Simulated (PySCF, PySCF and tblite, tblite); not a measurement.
# C7H6O2: conformers and averaged spectra, part 2 of 2

PySCF and tblite. Atoms count from 0.

### 7 Averages: properties at WP04/pcSseg-1 in chloroform

What the job is given:

```
{"job": {"study": "conf", "smiles": "O=C(O)c1ccccc1", "search": {"seed": 3913, "n_embed": 90, "ff_keep": 18, "window": 3.0, "nmax": 8, "temps": [150, 200, 250, 298.15, 400], "t_ref": 298.15, "order": 0.0005, "geom": true}, "level": {"nmr": {"xc": "WP04", "basis": "pcSseg-1", "solvent": "chloroform"}, "sp": {"xc": "PBE0", "basis": "def2-SVPD", "solvent": "chloroform"}, "j": {"xc": "B3LYP", "basis": {"default": "pcSseg-1", "H": "pcJ-1"}, "nuclei": ["H", "F", "P", "Si", "B"], "top": 4}}, "kind": "conf"}, "charge": 0, "multiplicity": 1}
O      2.674762    -0.944514     0.832686
C      2.077108    -0.172440     0.125360
O      2.707292     0.693782    -0.681459
C      0.596933    -0.071588     0.047915
C     -0.160956    -0.935775     0.845340
C     -1.549916    -0.878563     0.807240
C     -2.186020     0.042325    -0.026852
C     -1.432686     0.905389    -0.822813
C     -0.042038     0.850991    -0.787945
H      3.655172     0.541400    -0.550179
H      0.365379    -1.644797     1.487656
H     -2.141696    -1.553658     1.429616
H     -3.277530     0.087513    -0.056726
H     -1.933145     1.625202    -1.474540
H      0.558437     1.520501    -1.405476
```

The log of the run:

```text
conformer  sym    E(xTB)   E(DFT)   G(298.15 K)  weight  dipole/D
    1     Cs      0.000    0.000    0.000   1.0000    2.645

mean shielding (ppm) by class
class atoms           150 K      200 K      250 K   298.15 K      400 K
  0 O  0            -59.037    -59.037    -59.037    -59.037    -59.037
  1 C  1              0.385      0.385      0.385      0.385      0.385
  2 O  2             123.63     123.63     123.63     123.63     123.63
  3 C  3             39.917     39.917     39.917     39.917     39.917
  4 C  4,8           35.334     35.334     35.334     35.334     35.334
  5 C  5,7           38.596     38.596     38.596     38.596     38.596
  6 C  6              31.97      31.97      31.97      31.97      31.97
  7 H  9             24.819     24.819     24.819     24.819     24.819
  8 H  10,14         23.452     23.452     23.452     23.452     23.452
  9 H  11,13         24.101     24.101     24.101     24.101     24.101
 10 H  12            23.972     23.972     23.972     23.972     23.972
```

It took 86 s on 1 thread of Arm Neoverse V1, shared host. This counts the runs that the step sums up.

The search (ETKDG and KDG, MMFF94s, GFN2-xTB) embedded 90 structures, kept 1 distinct ones after the force field and 1 after xTB; 1 was carried on (window 3.0 kcal/mol at the search's own energies). Energies: PBE0/def2-SVPD in chloroform with D3(BJ).

The conformers at 298 K:

| no. | group | mirror pair | ΔE xTB | ΔE DFT | ΔG | weight (%) | μ (D) | O0–C1–O2–H9 (°) | O2–C1–C3–C4 (°) | A, B, C (GHz) |
| --- | --- | --- | --- | --- | --- | --- | --- | --- | --- | --- |
| 1 | Cs | no | 0.00 | 0.00 | 0.00 | 100.0 | 2.65 | 0 | 180 | 3.89, 1.23, 0.93 |

Energies in kcal/mol. ΔG holds xTB vibrations and rotation, symmetry numbers and mirror pairs.

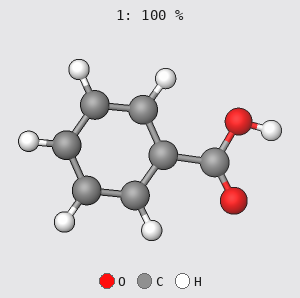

The one conformer.

Shifts against references run at the same level ($^{13}$C TMS 173.1, $^{1}$H TMS 31.55, $^{17}$O H2O 324.9 ppm of shielding), by class of atoms, at 298 K:

| atoms | environment | average |
| --- | --- | --- |
| C1 | carboxylic acid carbon | 172.7 |
| C6 | aromatic CH | 141.1 |
| C4, C8 | aromatic CH | 137.8 |
| C5, C7 | aromatic CH | 134.5 |
| C3 | substituted aromatic carbon | 133.2 |
| H10, H14 | hydrogen on an aromatic CH | 8.10 |
| H12 | hydrogen on an aromatic CH | 7.58 |
| H11, H13 | hydrogen on an aromatic CH | 7.45 |
| H9 | hydrogen on an acid hydroxyl oxygen | 6.73 |
| O0 | carbonyl oxygen | 383.9 |
| O2 | acid hydroxyl oxygen | 201.3 |

Couplings (Hz, B3LYP/pcSseg-1+pcJ-1; one pair named for each class), from conformers that hold 100 % of the weight:

| pair | bonds | average |
| --- | --- | --- |
| H10–H11 | 3 | 8.8 |
| H11–H12 | 3 | 8.3 |
| H10–H14 | 4 | 1.4 |
| H10–H12 | 4 | 0.9 |
| H11–H13 | 4 | 0.8 |

Effective distances for nuclear Overhauser effects, ⟨r⁻⁶⟩^(−1/6) over all pairs of two classes (Å): H11···H12 2.49; H10···H11 2.80; H9···H10 3.66.

### 8 Shieldings, conformer 1: PBE0/pcSseg-1 in dichloromethane

What the job is given:

```
{"job": {"xc": "PBE0", "basis": "pcSseg-1", "solvent": "dichloromethane", "kind": "nmr", "pop": false}, "charge": 0, "multiplicity": 1}
O      2.674762    -0.944514     0.832686
C      2.077108    -0.172440     0.125360
O      2.707292     0.693782    -0.681459
C      0.596933    -0.071588     0.047915
C     -0.160956    -0.935775     0.845340
C     -1.549916    -0.878563     0.807240
C     -2.186020     0.042325    -0.026852
C     -1.432686     0.905389    -0.822813
C     -0.042038     0.850991    -0.787945
H      3.655172     0.541400    -0.550179
H      0.365379    -1.644797     1.487656
H     -2.141696    -1.553658     1.429616
H     -3.277530     0.087513    -0.056726
H     -1.933145     1.625202    -1.474540
H      0.558437     1.520501    -1.405476
```

The log of the run:

```text
coarse grid: 13496 points
cycle   1  E = -420.0928459200  dE =  1.698e+00  |g| = 8.997e-01  |ddm| = 3.885e+00
cycle   2  E = -419.8445016652  dE =  2.483e-01  |g| = 1.484e+00  |ddm| = 2.096e+00
cycle   3  E = -420.2337552698  dE = -3.893e-01  |g| = 2.250e-01  |ddm| = 1.482e+00
cycle   4  E = -420.2428241227  dE = -9.069e-03  |g| = 6.945e-02  |ddm| = 2.209e-01
cycle   5  E = -420.2435779655  dE = -7.538e-04  |g| = 1.857e-02  |ddm| = 5.395e-02
cycle   6  E = -420.2436554492  dE = -7.748e-05  |g| = 4.255e-03  |ddm| = 2.083e-02
cycle   7  E = -420.2436588600  dE = -3.411e-06  |g| = 1.595e-03  |ddm| = 4.443e-03
final grid: 133104 points
cycle   8  E = -420.3160272311  dE = -1.948e-05  |g| = 1.135e-02  |ddm| = 5.002e-02
cycle   9  E = -420.3159906622  dE =  3.657e-05  |g| = 1.814e-02  |ddm| = 2.625e-02
cycle  10  E = -420.3160520177  dE = -6.136e-05  |g| = 2.180e-03  |ddm| = 1.645e-02
cycle  11  E = -420.3160529590  dE = -9.413e-07  |g| = 3.477e-04  |ddm| = 1.825e-03
cycle  12  E = -420.3160529777  dE = -1.863e-08  |g| = 1.195e-04  |ddm| = 3.125e-04
cycle  13  E = -420.3160529805  dE = -2.834e-09  |g| = 3.340e-05  |ddm| = 1.259e-04
cycle  14  E = -420.3160529807  dE = -2.352e-10  |g| = 1.150e-05  |ddm| = 4.096e-05
converged SCF energy = -420.3160529807

GIAO shielding tensors (ppm)
atom      isotropic    diamagn.    paramagn.     s11        s22        s33       span
  0 O      -51.243     403.564    -454.807   -259.256   -186.801    292.328    551.584
  1 C       13.683     246.186    -232.503    -79.084     45.458     74.674    153.758
  2 O      132.537     391.542    -259.004    -23.374    171.540    249.446    272.820
  3 C       52.831     260.695    -207.864    -44.479     41.056    161.915    206.394
  4 C       47.054     249.110    -202.056    -63.215     24.354    180.024    243.239
  5 C       49.821     253.623    -203.802    -59.795     31.940    177.317    237.112
  6 C       43.280     253.434    -210.155    -70.048     22.714    177.173    247.221
  7 C       49.942     253.548    -203.605    -59.904     32.437    177.294    237.198
  8 C       48.015     248.900    -200.885    -55.936     23.005    176.976    232.912
  9 H       24.525      27.712      -3.187     20.379     20.403     32.793     12.414
 10 H       22.783      31.752      -8.969     18.575     22.409     27.365      8.790
 11 H       23.390      29.438      -6.049     19.788     24.035     26.347      6.559
 12 H       23.284      29.032      -5.748     20.069     23.554     26.229      6.160
 13 H       23.431      29.438      -6.007     19.878     24.023     26.391      6.513
 14 H       22.855      31.201      -8.346     18.409     22.450     27.707      9.299
```

Run time: 24 s. Hardware: 1 thread of Arm Neoverse V1, shared host; peak memory 1.1 GiB.

Key values: HOMO -7.66 eV, LUMO -1.52 eV; dipole 2.55 D.

### 9 Single-point energy, conformer 1: M06-2X/cc-pVDZ in dichloromethane

The job, as its differences from that of step 8:

```diff
@@ -1,2 +1,2 @@
-{"job": {"xc": "PBE0", "basis": "pcSseg-1", "solvent": "dichloromethane", "kind": "nmr", "pop": false}, "charge": 0, "multiplicity": 1}
+{"job": {"xc": "M06-2X", "basis": "cc-pVDZ", "solvent": "dichloromethane", "kind": "sp"}, "charge": 0, "multiplicity": 1}
 O      2.674762    -0.944514     0.832686
```

The log of the run:

```text
coarse grid: 61456 points
cycle   1  E = -420.5587076634  dE =  2.141e+00  |g| = 8.513e-01  |ddm| = 7.617e+00
cycle   2  E = -420.4743254685  dE =  8.438e-02  |g| = 1.136e+00  |ddm| = 2.838e+00
cycle   3  E = -420.7046798718  dE = -2.304e-01  |g| = 1.232e-01  |ddm| = 1.587e+00
cycle   4  E = -420.7071740289  dE = -2.494e-03  |g| = 6.237e-02  |ddm| = 2.298e-01
cycle   5  E = -420.7079095830  dE = -7.356e-04  |g| = 9.014e-03  |ddm| = 9.225e-02
cycle   6  E = -420.7079298942  dE = -2.031e-05  |g| = 3.925e-03  |ddm| = 2.099e-02
cycle   7  E = -420.7079336607  dE = -3.767e-06  |g| = 1.275e-03  |ddm| = 7.902e-03
final grid: 133104 points
cycle   8  E = -420.7098752005  dE = -8.563e-06  |g| = 1.920e-03  |ddm| = 2.447e-02
cycle   9  E = -420.7098749571  dE =  2.434e-07  |g| = 2.407e-03  |ddm| = 6.390e-03
cycle  10  E = -420.7098761850  dE = -1.228e-06  |g| = 2.295e-04  |ddm| = 3.415e-03
cycle  11  E = -420.7098761947  dE = -9.755e-09  |g| = 1.688e-04  |ddm| = 6.411e-04
cycle  12  E = -420.7098762003  dE = -5.605e-09  |g| = 4.090e-05  |ddm| = 2.842e-04
cycle  13  E = -420.7098762007  dE = -4.142e-10  |g| = 1.050e-05  |ddm| = 7.752e-05
converged SCF energy = -420.7098762007
```

It took 20 s on 1 thread of Arm Neoverse V1, shared host; peak memory 0.85 GiB.

Key values: HOMO -8.59 eV, LUMO -0.43 eV; dipole 2.31 D.

### 10 The ensemble: properties at PBE0/pcSseg-1 in dichloromethane

What the job is given:

```
{"job": {"study": "conf", "smiles": "O=C(O)c1ccccc1", "search": {"seed": 3913, "n_embed": 90, "ff_keep": 18, "window": 3.0, "nmax": 8, "temps": [150, 200, 250, 298.15, 400], "t_ref": 298.15, "order": 0.0005, "geom": true}, "level": {"nmr": {"xc": "PBE0", "basis": "pcSseg-1", "solvent": "dichloromethane"}, "sp": {"xc": "M06-2X", "basis": "cc-pVDZ", "solvent": "dichloromethane"}, "change": "PBE0/pcSseg-1; solvent dichloromethane; energies M06-2X/cc-pVDZ", "top": 4}, "kind": "conf"}, "charge": 0, "multiplicity": 1}
O      2.674762    -0.944514     0.832686
C      2.077108    -0.172440     0.125360
O      2.707292     0.693782    -0.681459
C      0.596933    -0.071588     0.047915
C     -0.160956    -0.935775     0.845340
C     -1.549916    -0.878563     0.807240
C     -2.186020     0.042325    -0.026852
C     -1.432686     0.905389    -0.822813
C     -0.042038     0.850991    -0.787945
H      3.655172     0.541400    -0.550179
H      0.365379    -1.644797     1.487656
H     -2.141696    -1.553658     1.429616
H     -3.277530     0.087513    -0.056726
H     -1.933145     1.625202    -1.474540
H      0.558437     1.520501    -1.405476
```

The log of the run:

```text
conformer  sym    E(xTB)   E(DFT)   G(298.15 K)  weight  dipole/D
    1     Cs      0.000    0.000    0.000   1.0000    2.306

mean shielding (ppm) by class
class atoms           150 K      200 K      250 K   298.15 K      400 K
  0 O  0            -51.243    -51.243    -51.243    -51.243    -51.243
  1 C  1             13.683     13.683     13.683     13.683     13.683
  2 O  2            132.537    132.537    132.537    132.537    132.537
  3 C  3             52.831     52.831     52.831     52.831     52.831
  4 C  4,8           47.535     47.535     47.535     47.535     47.535
  5 C  5,7           49.881     49.881     49.881     49.881     49.881
  6 C  6              43.28      43.28      43.28      43.28      43.28
  7 H  9             24.525     24.525     24.525     24.525     24.525
  8 H  10,14         22.819     22.819     22.819     22.819     22.819
  9 H  11,13          23.41      23.41      23.41      23.41      23.41
 10 H  12            23.284     23.284     23.284     23.284     23.284
```

Wall time 44 s (1 thread of Arm Neoverse V1, shared host). This counts the runs that the step sums up.

Against the first level, at 298 K (shifts, ppm; largest changes first):

| atoms | WP04/pcSseg-1 in chloroform | PBE0/pcSseg-1 in dichloromethane | change |
| --- | --- | --- | --- |
| O0 | 383.9 | 393.3 | +9.4 |
| O2 | 201.3 | 209.5 | +8.3 |
| C1 | 172.7 | 171.6 | -1.1 |
| C5, C7 | 134.5 | 135.4 | +0.9 |
| C6 | 141.1 | 142.0 | +0.9 |
| C3 | 133.2 | 132.5 | -0.7 |
| H11, H13 | 7.45 | 7.83 | +0.39 |
| H12 | 7.58 | 7.96 | +0.38 |
| H10, H14 | 8.10 | 8.42 | +0.33 |
| H9 | 6.73 | 6.72 | -0.01 |

Weights: from PBE0/def2-SVPD in chloroform energies 1: 100 %; from M06-2X/cc-pVDZ in dichloromethane energies 1: 100 % (with a dispersion term where the level has one and the same thermal terms, so they don't follow from the SCF energies alone). Times: 86 s and 44 s.

### 11 Results

This closing draws on all 2 parts.

| quantity | value |
| --- | --- |
| conformers | 1; the first in weight is no. 1 (Cs), 100 % at 298 K |
| root-mean-square dipole | 2.65 D |
| averaged $^{13}$C shifts (WP04/pcSseg-1 in chloroform) | 172.7, 141.1, 137.8, 134.5, 133.2 ppm |
| averaged $^{1}$H shifts (WP04/pcSseg-1 in chloroform) | 8.10, 7.58, 7.45, 6.73 ppm |

**Reading.** The search found one conformer in the window, so the averages are its own values. Protons on O, N, S or Se exchange and bind to solvent, so their values hold for the lone molecule only. Between WP04/pcSseg-1 in chloroform and PBE0/pcSseg-1 in dichloromethane, O0 changes most, by 9.4 ppm.
